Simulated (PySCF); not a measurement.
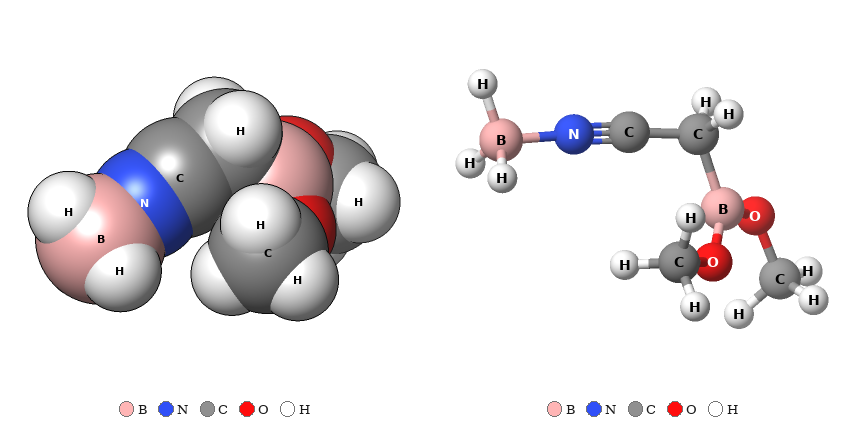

Both panels show the same species.

The geometry was computed by an optimisation with PBE0-D3(BJ)/def2-SVP. No frequency run is at hand to confirm it as a minimum.

Count the atoms of each element.

C₄H₁₁B₂NO₂, 20 atoms: 4 carbon, 11 hydrogen, 2 boron, 1 nitrogen and 2 oxygen.

Describe its rings.

It has no ring.

Which point group does it belong to?

C1.

Give a SMILES string for it.

[BH3-][N+]#CCB(OC)OC

How many bonds of each kind are drawn?

8 C–H, 3 B–H, 2 B–O, 2 C–O, 1 B–N, 1 C–N, 1 C–C, 1 C–B.

More results for the same structure follow; atom numbers are the same in all pictures, views and colours differ.

**Shape**

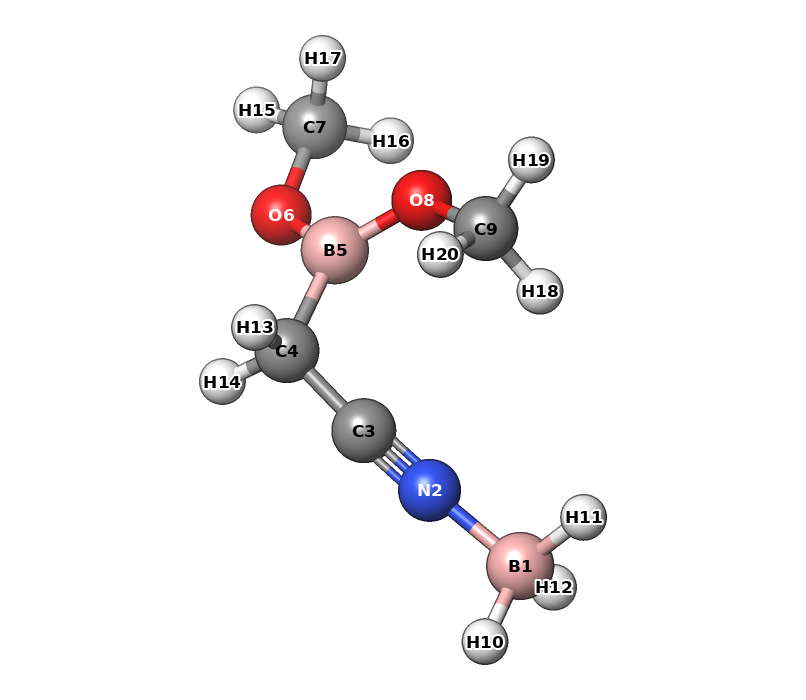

Atoms carry their numbers in the input. No frequency run is at hand to confirm it as a minimum.

Which atoms are bonded, and how long are the bonds? Leave out bonds to hydrogen.

```csv
bond,length (Å),order
B1–N2,1.532,single
N2–C3,1.152,triple
C3–C4,1.442,single
C4–B5,1.608,single
B5–O6,1.348,single
B5–O8,1.348,single
O6–C7,1.411,single
O8–C9,1.408,single
```

**Charges**

The questions are on IAO charges. No frequency run is at hand to confirm it as a minimum. Level of theory: PBE0/pcSseg-1 in acetone (IEF-PCM) (PySCF 2.14.0).

List the IAO charges.

```
atom  value (e)
  B1      −0.41
  N2      −0.02
  C3       0.27
  C4      −0.47
  B5       0.52
  O6      −0.40
  C7      −0.20
  O8      −0.40
  C9      −0.20
 H10      −0.02
 H11      −0.02
 H12      −0.02
 H13       0.22
 H14       0.22
 H15       0.16
 H16       0.15
 H17       0.14
 H18       0.15
 H19       0.17
 H20       0.14
```

**Dipole moment**

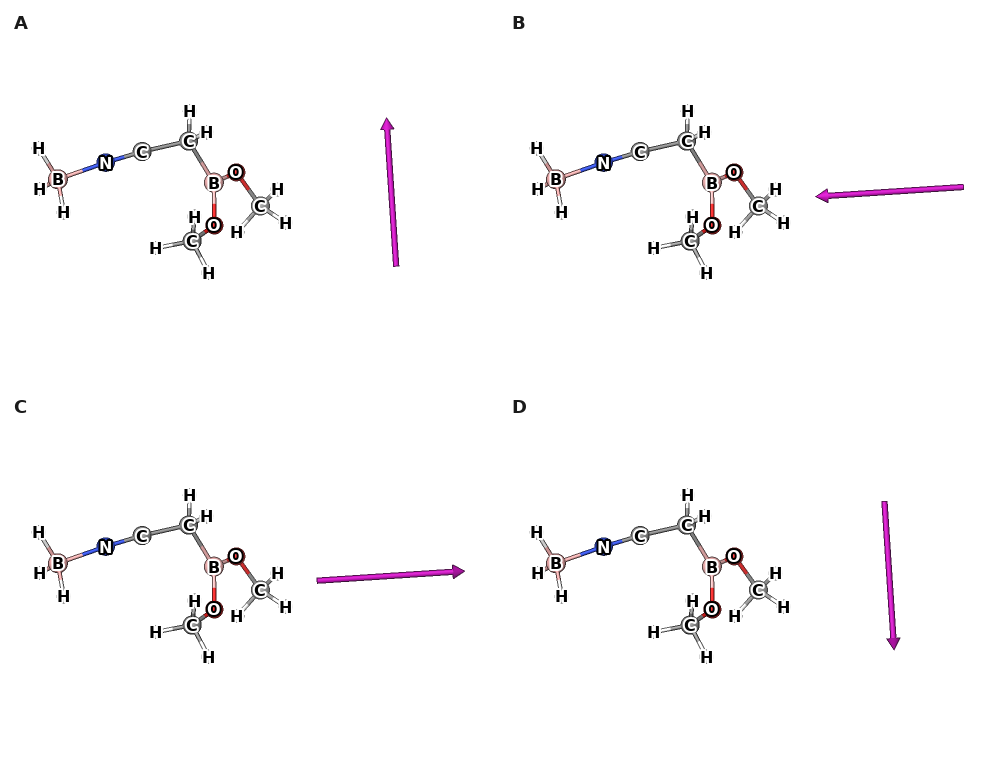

The same molecule four times, each with an arrow. No frequency run is at hand to confirm it as a minimum. Properties computed with PBE0/pcSseg-1 in dimethylsulfoxide (IEF-PCM) (PySCF 2.14.0).

Which arrow points along the dipole moment, from the negative to the positive end?

C. The dipole moment is 8.93 D.

**NMR shielding**

The questions are on isotropic NMR shieldings of the B atoms. No frequency run is at hand to confirm it as a minimum. Method: GIAO PBE0/pcSseg-1 NMR shielding, non-relativistic, IEF-PCM dimethylsulfoxide (PySCF 2.14.0).

List the isotropic NMR shieldings of the B atoms.

| atom | σ (ppm) |
| --- | --- |
| B1 | 137.2 |
| B5 | 75.8 |

Wall times with 20 atoms in the input: PBE0/pcSseg-1 NMR shielding (2 runs), 33 to 36 s each; PBE0-D3(BJ)/def2-SVP geometry optimisation, 75 s. They ran on one thread (processor not recorded). Each time covers all that its run computed.
